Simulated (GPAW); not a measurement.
**Run report: BCl, property calculation**

BCl, computed with PBE/real-space grid, RKS, scalar-relativistic datasets (GPAW 26.7.0).

The geometry comes from this level: GFN2-xTB.

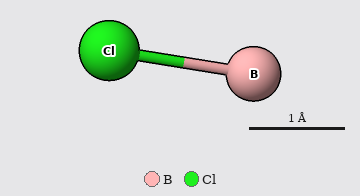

**Figure 1.** The input geometry (ball-and-stick view, seen at a tilt). Bond lengths as drawn: B–Cl 1.58 Å.

Key numbers

| quantity | value |
| --- | --- |
| outcome | converged |
| energy relative to the program's reference atoms | −5.9851 eV |
| largest force | 4.576 eV/Å |
| HOMO | −5.79 eV |
| LUMO | −2.65 eV |
| dipole moment | 2.66 D |
| hardware | 1 thread of Intel Xeon (Sapphire Rapids), 16 GiB of memory available, shared host |
| wall time | 10 s |
| peak memory | 0.38 GiB |

Input file (BCl_sp.py)
```python
import numpy as np
from ase.io.zmatrix import parse_zmatrix
from ase.units import Debye
from gpaw import GPAW

zmat = """
B
Cl 1 r2
"""
values = dict(r2=1.57853)
atoms = parse_zmatrix(zmat, defs=values)
atoms.center(vacuum=4.5)

calculator = GPAW(mode='fd', h=0.18, xc='PBE', maxiter=150, txt='-')
atoms.calc = calculator

energy = atoms.get_potential_energy()
print(f'Energy                  {energy:.5f} eV')
forces = atoms.get_forces()
print('Forces (eV/Ang)')
for symbol, f in zip(atoms.symbols, forces):
    print(f'{symbol:2} {f[0]:9.4f} {f[1]:9.4f} {f[2]:9.4f}')
dipole = atoms.get_dipole_moment() / Debye
print(f'Dipole                  {np.linalg.norm(dipole):.3f} D')
homo, lumo = calculator.get_homo_lumo()
print(f'HOMO = {homo:.3f} eV')
print(f'LUMO = {lumo:.3f} eV')
print(f'Gap                     {lumo - homo:.3f} eV')
```

Launch command:
```bash
python3 -u BCl_sp.py | tee BCl_sp.out
```

The program's output
```
__  _  _
 | _ |_)|_||  |
 |__||  | ||/\| - 26.7.0

units:  Angstrom and eV
cores:  1
OpenMP: False

Versions:
  Python: 3.12.14
  ASE:    3.29.0
  Numpy:  2.5.5
  Scipy:  1.18.1
  Libxc:  7.0.0

        _gpaw.cpython-312-x86_64-linux-gnu.so

Input parameters:
  mode=FD(),
  h=0.18,
  maxiter=150,
  xc=XC(name='PBE')

Diagonalizing LCAO Hamiltonian
Converting LCAO to fd mode
       .-------------------------.
      /|                         |
     / |                         |
    /  |                         |
   /   |                         |
  /    |                         |
 *     |                         |
 |     |                         |
 |     |                         |
 |     |       B   Cl            |
 |     |                         |
 |     .-------------------------.
 |    /                         /
 |   /                         /
 |  /                         /
 | /                         /
 |/                         /
 *-------------------------*

Atoms  # Å, Bohr magnetons
|   | symbol |        x |        y |        z |    initial magnetic moments |
|---|--------|----------|----------|----------|-----------------------------|
| 0 |      B | 4.500000 | 4.500000 | 4.500000 | ( 0.0000,  0.0000,  0.0000) |
| 1 |     Cl | 6.078530 | 4.500000 | 4.500000 | ( 0.0000,  0.0000,  0.0000) |

Unit cell  # Å
| periodic |         x |        y |        z |   lengths |    angles |
|----------|-----------|----------|----------|-----------|-----------|
|       no | 10.578530 | 0.000000 | 0.000000 | 10.578530 | 90.000000 |
|       no |  0.000000 | 9.000000 | 0.000000 |  9.000000 | 90.000000 |
|       no |  0.000000 | 0.000000 | 9.000000 |  9.000000 | 90.000000 |

Number of symmetries: 8
Symmetry operations  # r_c * U_cc + t_c -> r_c
|   | kind |            matrix            |
|---|------|------------------------------|
| 0 |  E   |  1, 0, 0,  0, 1, 0,  0, 0, 1 |
| 1 |  σ   |  1, 0, 0,  0, 1, 0,  0, 0,-1 |
| 2 |  σ   |  1, 0, 0,  0, 0, 1,  0, 1, 0 |
| 3 |  C4  |  1, 0, 0,  0, 0, 1,  0,-1, 0 |
| 4 |  C4  |  1, 0, 0,  0, 0,-1,  0, 1, 0 |
| 5 |  σ   |  1, 0, 0,  0, 0,-1,  0,-1, 0 |
| 6 |  σ   |  1, 0, 0,  0,-1, 0,  0, 0, 1 |
| 7 |  C2  |  1, 0, 0,  0,-1, 0,  0, 0,-1 |

BZ-sampling:
  Number of BZ points: 1
  Number of IBZ points: 1

  Monkhorst-Pack size: [1, 1, 1]
  Monkhorst-Pack shift: [0, 0, 0]

K-points  # in reciprocal-cell coordinates
|   |                                coordinates |     weight |
|---|--------------------------------------------|------------|
| 0 | (  0.00000000,   0.00000000,   0.00000000) | 1.00000000 |

Uniform wave function grid shape: (np.int64(59), np.int64(51), np.int64(51))
Spin-components: 1 (collinear spins)
Bands:           8
Projectors:      10
Spin-degeneracy: 2
Datatype:        float64

  Storage: CPU
  Wave functions: 9_821_376 bytes (9_821_376 per core)

Parallelization:
  kpt:    1
  domain: 1
  band:   1

Density:
  Valence electrons: 10.0
  Components: 1
  Grid points: [60 52 52]
  Charge: 0.0  # |e|

Potential:
  Grid points: [60 52 52]

species:
  B:
    name:    Boron
    Z:       5.0
    valence: 3
    core:    2
    charge:  0.0  # [|e|]
    file:    B.PBE.gz
    compensation charges:
      type: gauss
      rc: 0.20  # [Å]
      lmax: 2
    cutoffs:
      filter: 1.14  # [Å]
      core: 1.38  # [Å]
    projectors
    | kind |    occ | energy [eV] | rcut [Å] |
    |------|--------|-------------|----------|
    |   2s |  2.000 |      -9.443 |    0.635 |
    |   2p |  1.000 |      -3.606 |    0.635 |
    |    s |        |      17.768 |    0.635 |
    |    p |        |      23.605 |    0.635 |
    |    d |        |       0.000 |    0.635 |

    Using partial waves for B as LCAO basis

  Cl:
    name:    Chlorine
    Z:       17.0
    valence: 7
    core:    10
    charge:  0.0  # [|e|]
    file:    Cl.PBE.gz
    compensation charges:
      type: gauss
      rc: 0.25  # [Å]
      lmax: 2
    cutoffs:
      filter: 1.40  # [Å]
      core: 1.49  # [Å]
    projectors
    | kind |    occ | energy [eV] | rcut [Å] |
    |------|--------|-------------|----------|
    |   3s |  2.000 |     -20.689 |    0.794 |
    |   3p |  5.000 |      -8.594 |    0.794 |
    |    s |        |       6.523 |    0.794 |
    |    p |        |      18.617 |    0.794 |
    |    d |        |       0.000 |    0.794 |

    Using partial waves for Cl as LCAO basis

Reference energy: -13224.438963  # eV

eigensolver:
  PPCG
  Converge bands: occupied
  niter=2

density mixing:
  MSR1-Mixer
  Pratt-step length: 0.05
  Maximum mixing coefficient: 0.75
  Old densities: 10
  SVD Regularization: 0.005
  Good broyden scale: 1.0
  Trust region scale: 1.0
  Backstep threshold: 4.0
  History deletion threshold: 6.0
  Fourier metric: weight=20.0, sigma=0.015

occupation numbers:
  # Zero width

FastPoissonSolver using
    Stencil: 6*3+1=19 point O(h^6) finite-difference Laplacian
    FFT axes: []
    FST axes: [np.int64(1), np.int64(2), np.int64(0)]

xc functional:
  name: PBE with 2 nearest neighbor stencil
interpolation: tri-quintic # 5. degree polynomial

Initialization done in: 1.145 s

convergence criteria:
- Maximum [total energy] change in last 3 cyles: 0.0005 eV / valence electron
- Maximum integral of absolute [dens]ity change: 0.0001 electrons / valence electron
- Maximum integral of absolute [eigenst]ate change: 4e-08 eV^2 / valence electron
maximum number of iterations: 150

SCF iterations
|iter     |     time |      energy | eigst |  dens |
|---------|----------|-------------|-------|-------|
|iter:   1| 00:00:01 |   -6.597672 | +1.00 |       |
|iter:   2| 00:00:02 |   -6.529056 | -0.11 | -0.87 |
|iter:   3| 00:00:02 |   -6.017523 | +0.31 | -0.91 |
|iter:   4| 00:00:03 |   -5.984769 | -0.38 | -1.35 |
|iter:   5| 00:00:03 |   -5.984655 | -1.14 | -1.73 |
|iter:   6| 00:00:04 |   -5.985021c| -2.03 | -2.21 |
|iter:   7| 00:00:05 |   -5.985067c| -3.00 | -2.68 |
|iter:   8| 00:00:05 |   -5.985074c| -3.83 | -3.42 |
|iter:   9| 00:00:06 |   -5.985075c| -4.54 | -3.74 |
|iter:  10| 00:00:06 |   -5.985076c| -5.03 | -4.23c|
|iter:  11| 00:00:07 |   -5.985076c| -5.65 | -4.72c|
|iter:  12| 00:00:08 |   -5.985076c| -6.18 | -5.01c|
|iter:  13| 00:00:08 |   -5.985076c| -6.62 | -5.44c|
|iter:  14| 00:00:09 |   -5.985076c| -6.87 | -5.59c|
|iter:  15| 00:00:09 |   -5.985076c| -7.46c| -5.78c|

Converged in 15 steps
SCF loop duration: 8.749 s (0.583 s/step)
Energy contributions relative to reference atoms: (reference = -13224.438963)

Energy contributions:
  Kinetic:          14.917949
  Coulomb:         -14.319803
  Zero:              0.160058
  External:          0.000000
  Xc:               -6.743281
  Entropy:           0.000000
  Spinorbit:         0.000000
  ----------------------------
  Free energy:      -5.985076
  Extrapolated:     -5.985076

dipole moment: (0.553231, -0.000000, -0.000000)  # |e|*Ang

Fermi level: -4.219
Eigenvalues  # (at kpt = [0.000, 0.000, 0.000])
| band index |      eig [eV] | occ [0-2] |
|------------|---------------|-----------|
|          0 |       -23.278 |     2.000 |
|          1 |       -13.301 |     2.000 |
|          2 |       -10.350 |     2.000 |
|          3 |       -10.350 |     2.000 |
|          4 |        -5.793 |     2.000 |
|          5 |        -2.645 |     0.000 |
|          6 |        -2.645 |     0.000 |
|          7 |         0.198 |     0.000 |

Gap: 3.148 eV
Transition (v -> c):
  (s=0, k=0, n=4, [0.00, 0.00, 0.00]) -> (s=0, k=0, n=5, [0.00, 0.00, 0.00])
No difference between direct/indirect transitions
vacuum-level: 0.000  # V
Energy                  -5.98508 eV

Forces  # eV/Ang
|        x |        y |       z |
|----------|----------|---------|
| -4.57157 |  0.00000 | 0.00000 |  # B    0
|  4.57584 | -0.00000 | 0.00000 |  # Cl   1

Force computation time: 0.024  # s
Forces (eV/Ang)
B    -4.5716    0.0000    0.0000
Cl    4.5758   -0.0000    0.0000
Dipole                  2.657 D
HOMO = -5.793 eV
LUMO = -2.645 eV
Gap                     3.148 eV
```

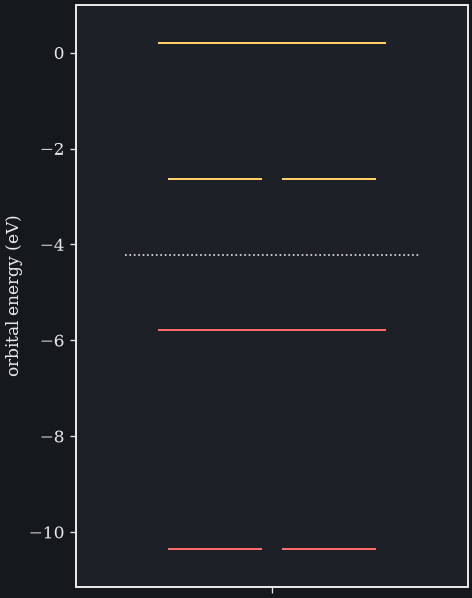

**Figure 2.** Orbital energies near the frontier; the dotted line parts filled from empty levels, and levels within 0.02 eV of each other stand side by side. Highest filled −5.79 eV, lowest empty −2.65 eV, 3.14 eV apart.
